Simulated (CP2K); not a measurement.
# CH3F3Si (methyltrifluorosilane) at AM1

Aim: the energy change on altering one bond length of CH3F3Si (methyltrifluorosilane) at AM1, from 2 runs. 

The calculation is run with CP2K 2026.2.

4 further runs of the same task are left out: 1 that didn't finish, 3 set aside as unsound or not needed.

## (1) The system as given

CH3F3Si: 8 atoms, total charge 0, spin state singlet. SMILES: `C[Si](F)(F)F`. The coordinates come from a PBE0-D4/def2-TZVP relaxation.

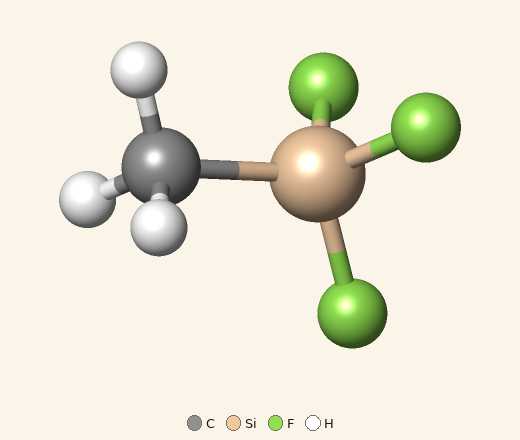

Viewed from a chosen angle; carbon grey, silicon light orange, fluorine green, hydrogen white.

## (2) A single-point energy at AM1

Contents of qs.inp:

```
&GLOBAL
  PROJECT qs
  RUN_TYPE ENERGY
  PRINT_LEVEL MEDIUM
&END GLOBAL

&FORCE_EVAL
  METHOD Quickstep
  &DFT
    CHARGE 0
    MULTIPLICITY 1
    &QS
      METHOD AM1
      EPS_DEFAULT 1.0E-10
      &SE
        &COULOMB
          CUTOFF [angstrom] 50
          RC_RANGE [angstrom] 0
        &END COULOMB
        &EXCHANGE
          CUTOFF [angstrom] 50
          RC_RANGE [angstrom] 0
        &END EXCHANGE
      &END SE
    &END QS
    &POISSON
      PERIODIC NONE
      POISSON_SOLVER ANALYTIC
    &END POISSON
    &SCF
      SCF_GUESS ATOMIC
      EPS_SCF 1.0E-06
      MAX_SCF 30
      &OT ON
        MINIMIZER DIIS
        PRECONDITIONER FULL_ALL
      &END OT
      &OUTER_SCF
        EPS_SCF 1.0E-06
        MAX_SCF 8
      &END OUTER_SCF
    &END SCF
    &PRINT
      &MOMENTS
        PERIODIC F
        REFERENCE COM
        MAX_MOMENT 1
      &END MOMENTS
      &MO_CUBES
        NLUMO 5
        NHOMO -1
        WRITE_CUBE F
      &END MO_CUBES
      &HIRSHFELD OFF
      &END HIRSHFELD
    &END PRINT
  &END DFT
  # atoms, cell and kinds
  &SUBSYS
    &CELL
      ABC [angstrom] 11.6 10.9 11.5
      PERIODIC NONE
    &END CELL
    &COORD
      C     -0.805300    -0.182700     0.524000
      Si     0.702800     0.141500    -0.456400
      F      1.973400    -0.547200     0.179200
      F      0.569400    -0.403000    -1.932400
      F      1.014000     1.686000    -0.557800
      H     -1.002200    -1.255200     0.579500
      H     -0.690300     0.199900     1.540100
      H     -1.669800     0.303700     0.067900
    &END COORD
    &TOPOLOGY
      &CENTER_COORDINATES
      &END CENTER_COORDINATES
    &END TOPOLOGY
  &END SUBSYS
&END FORCE_EVAL
```

Command:

```bash
OMP_NUM_THREADS=1 cp2k.psmp qs.inp > qs.out
```

What it wrote:

```text
CP2K| version string:                                       CP2K version 2026.2
[...]
 GLOBAL| Method name                                                        CP2K
[...]
 GLOBAL| Run type                                                         ENERGY
[...]
                             - Atoms:                                          8
[...]
                             - Spherical basis functions:                     23
[...]
 Number of electrons:                                                         32
[...]
     1 OT DIIS     0.15E+00    0.0     0.28018004       -58.4939862319 -5.85E+01
[...]
     7 OT DIIS     0.15E+00    0.0     0.00000030       -63.0256030597 -9.67E-11
  *** SCF run converged in     7 steps ***
  Core-core repulsion energy [eV]:                           2407.62664050798867
  Core Hamiltonian energy [eV]:                             -2922.93283746165071
  Two-electron integral energy [eV]:                        -2399.41536139028949
  Electronic energy [eV]:                                   -4122.64051815679613
  Total energy [eV]:                                        -1715.01387764880678
  Atomic reference energy [eV]:                              1702.22480480520881
  Heat of formation [kcal/mol]:                              -294.92304940212642
[...]
 SE_DIPOLE| Moment [Debye]          1.46385423       0.31443801      -0.95236216
 SE_DIPOLE| Derivative [a.u.]       0.00000000       0.00000000       0.00000000
 *** WARNING in qs_scf_post_se.F:140 :: Printing of MO cube files not ***
 *** implemented for Semi-Empirical method.                           ***
 ENERGY| Total FORCE_EVAL ( QS ) energy [hartree]            -63.025603059713269
[...]
```

It took 0.56 s on 1 thread of Arm Neoverse V1, shared host.

## (3) The distorted shape

Contents of run.inp:

```
&GLOBAL
  PROJECT_NAME run
  RUN_TYPE ENERGY
  PRINT_LEVEL MEDIUM
&END GLOBAL

&FORCE_EVAL
  METHOD Quickstep
  &DFT
    CHARGE 0
    MULTIPLICITY 1
    # Quickstep
    &QS
      METHOD AM1
      EPS_DEFAULT 1.0E-10
      &SE
        &COULOMB
          CUTOFF [angstrom] 50
          RC_RANGE [angstrom] 0
        &END COULOMB
        &EXCHANGE
          CUTOFF [angstrom] 50
          RC_RANGE [angstrom] 0
        &END EXCHANGE
      &END SE
    &END QS
    &POISSON
      PERIODIC NONE
      POISSON_SOLVER ANALYTIC
    &END POISSON
    &SCF
      SCF_GUESS ATOMIC
      EPS_SCF 1.0E-06
      MAX_SCF 30
      &OT ON
        MINIMIZER DIIS
        PRECONDITIONER FULL_ALL
      &END OT
      &OUTER_SCF
        EPS_SCF 1.0E-06
        MAX_SCF 8
      &END OUTER_SCF
    &END SCF
    # extra output
    &PRINT
      &MOMENTS
        PERIODIC F
        REFERENCE COM
        MAX_MOMENT 1
      &END MOMENTS
      &MO_CUBES
        NLUMO 5
        NHOMO -1
        WRITE_CUBE F
      &END MO_CUBES
      &HIRSHFELD OFF
      &END HIRSHFELD
    &END PRINT
  &END DFT
  # atoms, cell and kinds
  &SUBSYS
    # vacuum box
    &CELL
      ABC [angstrom] 12.7 10.9 11.5
      PERIODIC NONE
    &END CELL
    &COORD
      C     -1.821778     0.368259     0.015521
      Si    -0.313678     0.692459    -0.964879
      F      1.973400    -0.547200     0.179200
      F     -0.447078     0.147959    -2.440879
      F     -0.002478     2.236959    -1.066279
      H     -2.018678    -0.704241     0.071021
      H     -1.706778     0.750859     1.031621
      H     -2.686278     0.854659    -0.440579
    &END COORD
    &TOPOLOGY
      &CENTER_COORDINATES
      &END CENTER_COORDINATES
    &END TOPOLOGY
  &END SUBSYS
&END FORCE_EVAL
```

Command:

```bash
OMP_NUM_THREADS=1 cp2k.psmp -i run.inp -o run.out
```

What it wrote:

```text
CP2K| version string:                                       CP2K version 2026.2
[...]
 GLOBAL| Method name                                                        CP2K
[...]
 GLOBAL| Run type                                                         ENERGY
[...]
                             - Atoms:                                          8
[...]
                             - Spherical basis functions:                     23
[...]
 Number of electrons:                                                         32
[...]
     1 OT DIIS     0.15E+00    0.0     0.28049140       -58.7347929172 -5.87E+01
[...]
     8 OT DIIS     0.15E+00    0.0     0.00000048       -62.8114634753 -4.96E-10
  *** SCF run converged in     8 steps ***
  Core-core repulsion energy [eV]:                           2123.85451152565201
  Core Hamiltonian energy [eV]:                             -2907.97895017282553
  Two-electron integral energy [eV]:                        -1850.12480914426214
  Electronic energy [eV]:                                   -3833.04135474495706
  Total energy [eV]:                                        -1709.18684321930459
  Atomic reference energy [eV]:                              1702.22480480520881
  Heat of formation [kcal/mol]:                              -160.54843257599452
[...]
 SE_DIPOLE| Moment [Debye]          5.07726191      -1.55057915       0.71304586
 SE_DIPOLE| Derivative [a.u.]       0.00000000       0.00000000       0.00000000
 *** WARNING in qs_scf_post_se.F:140 :: Printing of MO cube files not ***
 *** implemented for Semi-Empirical method.                           ***
 ENERGY| Total FORCE_EVAL ( QS ) energy [hartree]            -62.811463475331266
[...]
```

Run time: 0.56 s. Hardware: 1 thread of Arm Neoverse V1, shared host.

## (4) Results

At AM1:

| quantity | value |
| --- | --- |
| first shape: total energy | -63.02560 Eh |
| first shape: dipole moment | 1.77 D |
| first shape: heat of formation | -294.9 kcal/mol |
| distorted shape: total energy | -62.81146 Eh |
| distorted shape: dipole moment | 5.36 D |
| distorted shape: heat of formation | -160.5 kcal/mol |
| energy change with the Si2–F3 bond stretched from 1.579 to 2.842 Å | 5.827 eV |

One bond (distorted shape) is far stretched, which a spin-restricted single reference describes badly. With the Si2–F3 bond stretched from 1.579 to 2.842 Å the energy rises by 5.83 eV (562 kJ/mol). The first shape isn't relaxed at this level, so the change isn't measured from a minimum. A restricted reference can't describe the breaking bond well at this length.
